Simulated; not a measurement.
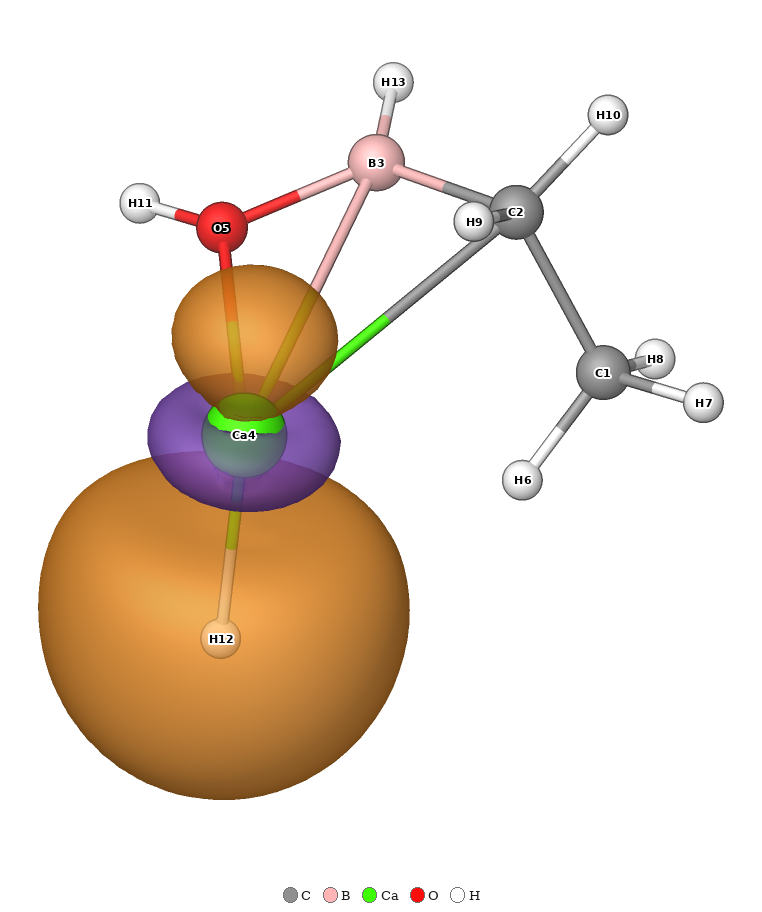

Figure. C$_{2}$H$_{8}$BCaO (charge +1). The HOMO at ±0.1 Å⁻³ᐟ² (orange and purple are the two phases), seen at an oblique angle.

Geometry: B3LYP/6-31G*.

These are results of isolated molecule in a Gaussian basis; Kohn-Sham density functional theory, functional PBE0, not measurements.

The calculation's input:

```
crystal:
  periodic: [false, false, false]
  atoms:
    - {symbol: C, position_ang: [-2.257963, -0.594759, 2.937251]}
    - {symbol: C, position_ang: [-2.806380, 0.713491, 2.295049]}
    - {symbol: B, position_ang: [-1.760796, 1.362378, 1.311785]}
    - {symbol: Ca, position_ang: [-3.172909, -0.976617, -0.166748]}
    - {symbol: O, position_ang: [-1.822291, 0.929733, -0.016058]}
    - {symbol: H, position_ang: [-2.005879, -1.388725, 2.212095]}
    - {symbol: H, position_ang: [-2.977221, -1.010805, 3.648594]}
    - {symbol: H, position_ang: [-1.330018, -0.396215, 3.481879]}
    - {symbol: H, position_ang: [-3.796764, 0.535172, 1.822262]}
    - {symbol: H, position_ang: [-3.037807, 1.417746, 3.101826]}
    - {symbol: H, position_ang: [-1.117170, 1.283379, -0.587446]}
    - {symbol: H, position_ang: [-1.993384, -2.473561, -0.393806]}
    - {symbol: H, position_ang: [-0.902241, 2.124516, 1.618713]}
basis:
  gaussian:
    orbitals: def2-TZVPD
total_charge: 1
hamiltonian:
  xc: {name: PBE0}
output: {forces: true, orbitals: {seedname: orbitals}}
```

Run with:

```sh
dft run input.yaml --threads 2 --pin off --max-ram 4350MiB --events-out events.jsonl --progress --plain --runs-dir runs
```

### What is the character of this orbital?

By Hirshfeld shares it lies mainly on H12 (about 60 %) and Ca4 (about 35 %). Its energy is −10.45 eV.

Timing: the run behind this (13 atoms in its input) took 9.6 s (wall time) on 2 threads of Arm Neoverse V2. The host was shared, and the program was a development build.
